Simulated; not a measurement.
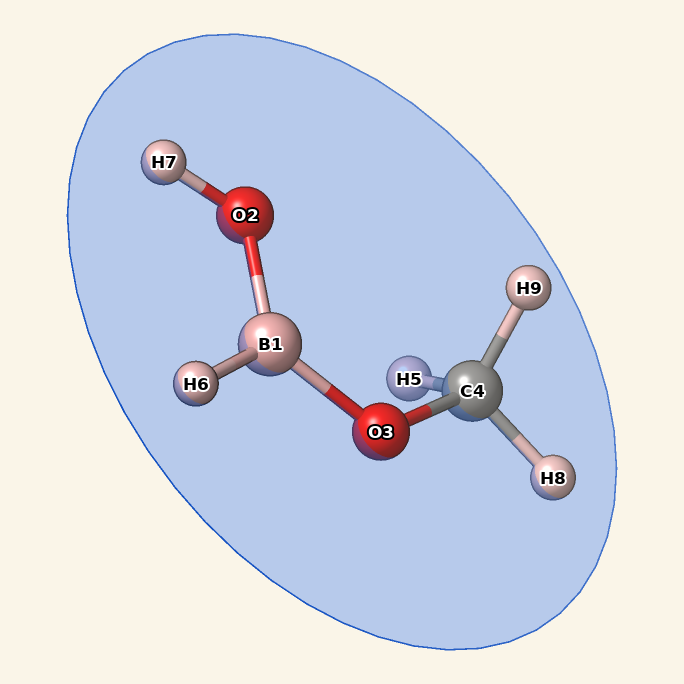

A disc through the centre of mass is drawn in. Distant atoms are faded towards the background colour. The computed structure is the end point of a PBE0-D4/def2-TZVP optimisation.

Q: Is the plane of the disc a mirror plane of the structure?

A: Yes. The reflection leaves B1, O2, O3, C4, H6, H7, H8 in place and moves H5 ↔ H9. The point group is Cs.

Run time: the PBE0-D4/def2-TZVP run behind this (9 atoms in its input) took 93 s of wall time on 2 threads of Intel Xeon Platinum 8259CL. The host was shared, so the time is rough. The program was a development build.
